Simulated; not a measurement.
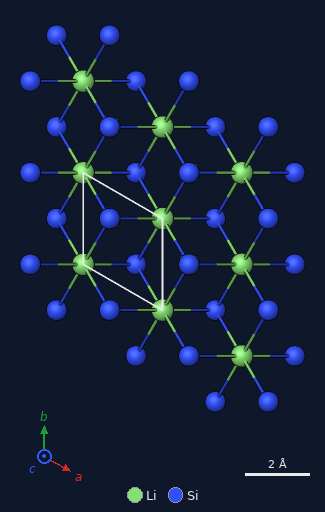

Starting structure of solid LiSi (a generated structure, set up in P3m1). A ball-and-stick model of the cell of the calculation, repeated 2 × 2 × 1 with one cell outlined, seen along the c axis.

These are results of an electronic-structure code, DFT PBE, scalar-relativistic, plane waves, PAW, not measurements.

The input:
```yaml
crystal:
  lattice:
    - [2.8663849259, 0.0, 0.0]
    - [-1.4331924629, 2.4823621628, 0.0]
    - [0.0, 0.0, 12.9539487063]
  atoms:
    - { symbol: Li, position: [0.3333333333, 0.6666666667, 0.1664690378] }
    - { symbol: Li, position: [0.0, 0.0, 0.3672277486] }
    - { symbol: Li, position: [0.0, 0.0, 0.6845407824] }
    - { symbol: Si, position: [0.0, 0.0, 1.0058806483] }
    - { symbol: Si, position: [0.6666666667, 0.3333333333, 0.5245768642] }
    - { symbol: Si, position: [0.3333333333, 0.6666666667, 0.8550327987] }
basis:
  ecutwfc: 420
kpoints:
  mp_grid: { grid: [18, 18, 4] }
hamiltonian:
  xc: pbe
scf:
  occupations: { method: gaussian, width: 0.1 }
output:
  forces: true
  stress: true
  eigenvalues: true
relax:
  adjacent_minimum: "off"
  f_tol: 0.01
  max_steps: 80
  cell: { stress_tol: 0.05 }
```

Run as
```bash
dft run input.yaml --threads 1 --pin off --max-ram 2560MiB --backend cpu --events-out ev --progress --plain --runs-dir out
```

### Predict the outcome.

The energy falls by 1.0 meV per atom in 3 accepted moves (4 points after the start). Largest force component: 0.2 eV/Å at the start, 0.0041 eV/Å at the end. Pressure: 0.03 GPa at the start and 0.02 GPa at the end. The SCF was repeated once at an unchanged geometry on a basis and grid sized afresh for the cell, which shifted the energy by less than 0.05 meV per atom at most. The largest move relative to the cell is that of Si4, 0.016 Å along +c. By element the largest moves are Si 0.016 Å, Li 0.014 Å. The drawn cell changes as follows: a = b 2.866 → 2.853 Å (−0.5 %), c 12.954 → 12.989 Å (+0.3 %); the volume changes by −0.7 %. Near-neighbour distances that change, for instance: Si4–Si6 2.561 → 2.583 Å, Li3–Si6 2.760 → 2.755 Å. The space group stays P3m1 (No. 156). Cost: 2.3 min on 1 thread of Intel(R) Xeon(R) Platinum 8375C CPU @ 2.90GHz (Ice Lake), with other jobs on the host, peak memory 0.55 GiB.

Final geometry:

```
CELL_PARAMETERS angstrom
2.85283 0.00000 0.00000
-1.42641 2.47062 0.00000
0.00000 0.00000 12.98912
ATOMIC_POSITIONS crystal
Li 0.33333 0.66667 0.16758
Li 0.00000 0.00000 0.36679
Li 0.00000 0.00000 0.68395
Si 0.00000 0.00000 0.00713
Si 0.66667 0.33333 0.52432
Si 0.33333 0.66667 0.85395
```
